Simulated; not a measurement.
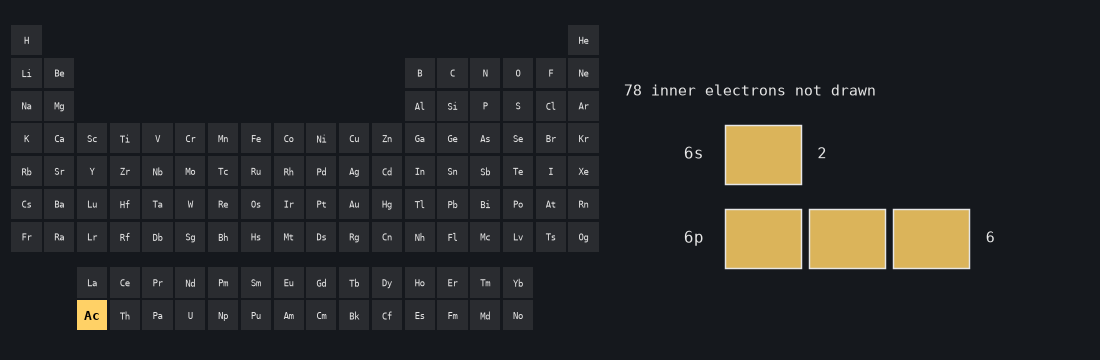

Figure 1. Left, the place of actinium in the periodic table; right, the outer shells as the input fills them: a box for each of the 2l + 1 orbitals, shaded by the share of the shell that is filled, with the electron count at the right.

## Atomic calculation for Ac³⁺

System: the actinium ion Ac³⁺ in the configuration [Rn].
Method: Dirac Kohn-Sham, LDA (Slater exchange, Perdew-Wang correlation), spin-unpolarised, spherical densities, point nucleus (the in-house radial solver).

## Input file
```
Z 89
configuration [Rn]
relativity Dirac
functional lda,pw
spin unpolarised
j_filling energy
nucleus point
c 137.035999084
mesh_end 20
max_iterations 90
```

Energies in input and log are in hartree, lengths in bohr.

Hardware: 1 thread of Intel Xeon, 108 GiB of memory available, shared host.

The run was one of a batch that the task file lists, launched with:
```bash
python <driver script> task.json out
```

## The program's output
```
1s1/2   1   2.0000       -3926.04380443
2s1/2   1   2.0000        -724.70265123
2p1/2   1   2.0000        -698.12976983
2p3/2   1   4.0000        -578.76605827
3s1/2   1   2.0000        -181.26799426
3p1/2   1   2.0000        -169.20536150
3p3/2   1   4.0000        -141.95314171
3d3/2   1   4.0000        -122.60119057
3d5/2   1   6.0000        -116.97760232
4s1/2   1   2.0000         -45.60471736
4p1/2   1   2.0000         -40.23449504
4p3/2   1   4.0000         -33.24351538
4d3/2   1   4.0000         -24.61691764
4d5/2   1   6.0000         -23.32132598
4f5/2   1   6.0000         -12.00435017
4f7/2   1   8.0000         -11.67797996
5s1/2   1   2.0000         -10.42472449
5p1/2   1   2.0000          -8.39956531
5p3/2   1   4.0000          -6.81969819
5d3/2   1   4.0000          -3.87301779
5d5/2   1   6.0000          -3.64464063
6s1/2   1   2.0000          -2.28583549
6p1/2   1   2.0000          -1.71489043
6p3/2   1   4.0000          -1.45258516
Etot -25771.609775669356
Ekin 31075.783835380702
Encl -66027.15290587589
Eh 9616.420026622607
Exc -436.66073179677585
err 1.674463104646205e-08
it 14
```

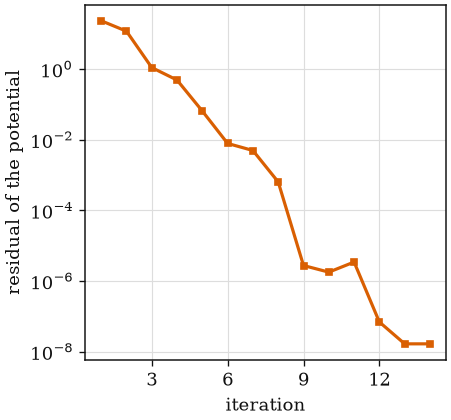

Figure 2. Convergence: residual of the potential against the iteration. The residual falls almost steadily, with no more than small rises or pauses. It goes from 24 to 1.7×10⁻⁸ in 14 steps.

## Outcome

- outcome: converged
- total energy: −25771.6098 hartree
- kinetic energy: 31075.7838 hartree
- electron–nucleus energy: −66027.1529 hartree
- Hartree energy: 9616.4200 hartree
- exchange–correlation energy: −436.660732 hartree
- radius at density 0.001 e/bohr³: 3.70 bohr
- SCF iterations: 14

## What is odd here

A numerical setting was moved from its usual value: mesh end rmax = 20. The program ran to the end, and its total energy equals that of the same run with the usual input (−25771.60978 hartree) within 10⁻⁵ hartree, so the oddity leaves no trace in it.

Of two timed runs behind this, the shorter took 0.14 s of wall time and the longer 0.15 s, on one thread of Intel Xeon 6975P-C. The machines were shared with other jobs.
